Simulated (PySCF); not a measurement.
## Electronic structure of C6H11FO2Si (SMILES CC(C)O[SiH2]/C(F)=C/C=O) in real space

Input file:

```
{"job": {"kind": "nmr", "xc": "PBE0", "basis": "pcSseg-1"}, "charge": 0, "multiplicity": 1}
C     -2.773513    -0.189297    -0.319418
C     -1.691216    -0.165835     0.750779
C     -1.757527     1.111050     1.583181
O     -0.399701    -0.245198     0.193627
Si     0.221555    -1.004147    -1.076130
C      2.053149    -0.547433    -0.897576
F      2.820786    -1.053676    -1.885269
C      2.631857     0.182834     0.060295
C      4.058199     0.481897     0.129078
O      4.579906     1.134506     0.999090
H     -2.719586    -1.114353    -0.887652
H     -2.636783     0.646694    -1.000477
H     -3.753995    -0.114076     0.142224
H     -1.815960    -1.038058     1.408730
H     -0.956600     1.117653     2.317454
H     -2.710896     1.174550     2.099653
H     -1.642658     1.978223     0.937687
H     -0.260242    -0.509890    -2.368025
H      0.088294    -2.462500    -1.020626
H      2.003588     0.579324     0.842327
H      4.652425     0.054675    -0.700020
```

Command:

```sh
OMP_NUM_THREADS=1 python probes_run.py task.json out
```

Geometry: GFN2-xTB.

Method: PBE0/pcSseg-1, SCF density, gas phase, non-relativistic (PySCF).

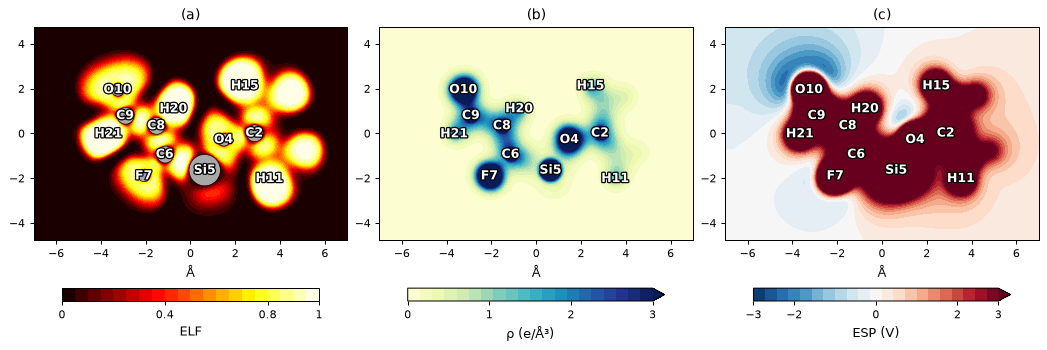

Figure 1. (a) ELF; (b) electron density; (c) molecular electrostatic potential on the plane of atoms O10, C9 and H21. Grey discs cover the atomic cores in the ELF map.

Interpret the plot.

- The plane passes through C, O, Si, F and H nuclei.
- C–O (1.21 Å): ρ is about 3.3 e/Å³ halfway; the ELF peaks at about 0.85 between the atoms; a short, multiple covalent bond.
- C–C (1.34 Å): ρ is about 2.3 e/Å³ halfway; the ELF peaks at about 0.95 between the atoms: a short, multiple covalent bond.
- C–F (1.35 Å): ρ at the midpoint is about 2.2 e/Å³, with its minimum of 1.7 e/Å³ about 0.5 Å from C; the ELF peaks at about 0.85 between the atoms (a shared but strongly polarised pair).
- Si–O (1.60 Å): ρ at the midpoint is about 1.2 e/Å³; the ELF peaks at about 0.85 between the atoms, as expected for a polar covalent bond.
- C–Si (1.90 Å): ρ is about 0.96 e/Å³ halfway; the ELF peaks at about 1 between the atoms; a covalent bond.
- The ELF also peaks beside F7 and O10, away from the bonds: lone-pair regions.
- In this plane, outside the dense part of the molecule, the potential is most negative (−2.3 V) near O10.

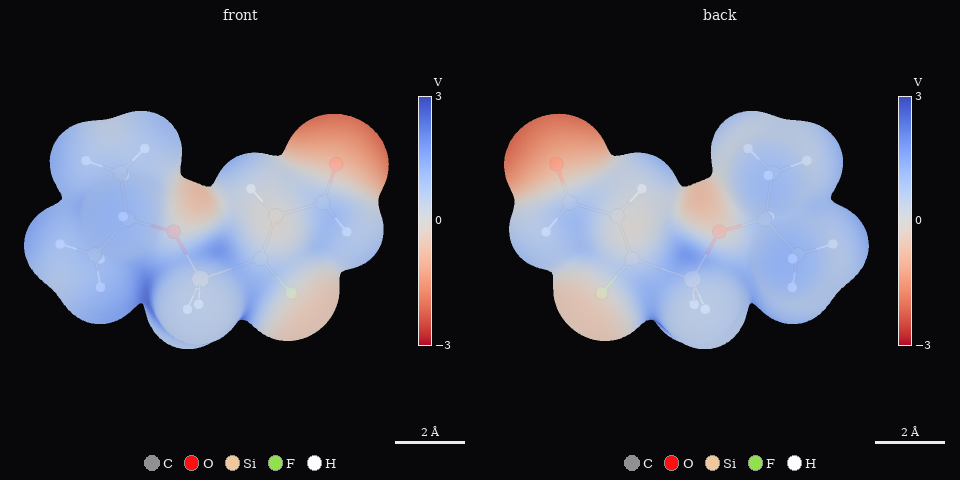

Figure 2. The molecular electrostatic potential painted on the density surface at 0.004 e/bohr³, seen from the front and from behind; the colour scale runs from red (negative) to blue (positive).

Describe the electrostatic potential map.

The most negative region (about −2.0 V) lies over O10, the most positive (about +2.4 V) over Si5. O10 is a likely acceptor of a hydrogen bond.

How polar is the molecule by this calculation?

Its dipole moment is 5.22 D.

The PBE0/pcSseg-1 NMR shielding run behind this (21 atoms in its input) took 1.9 min of wall time on one thread of Arm Neoverse N1, with a peak memory of 1.1 GiB. The host was shared with other jobs.
